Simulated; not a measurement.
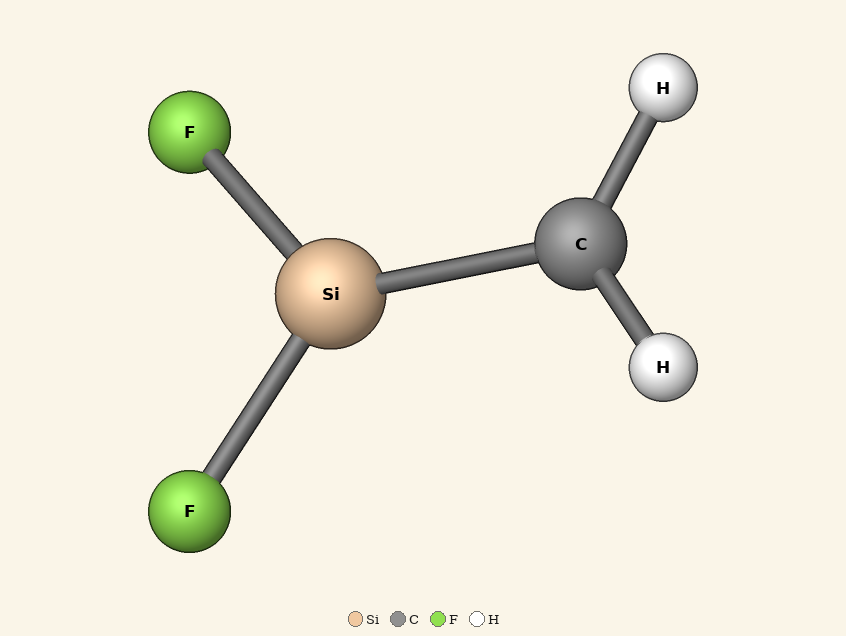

Harmonic vibrations computed with RKS PBE0-D4/def2-TZVP at a stationary point of the same level.

### Is this a minimum or a saddle point?

A minimum: no imaginary frequency, and the lowest mode lies at 232 cm⁻¹.

### List the wavenumbers.

12 modes: 232, 244, 329, 515, 607, 704, 795, 997, 1125, 1350, 3191, 3297 cm⁻¹.

The PBE0-D4/def2-TZVP vibrational analysis behind this (6 atoms in its input) needed 25 s on 4 threads of Arm Neoverse V2. The host was shared, so the time is rough. The program was a development build.
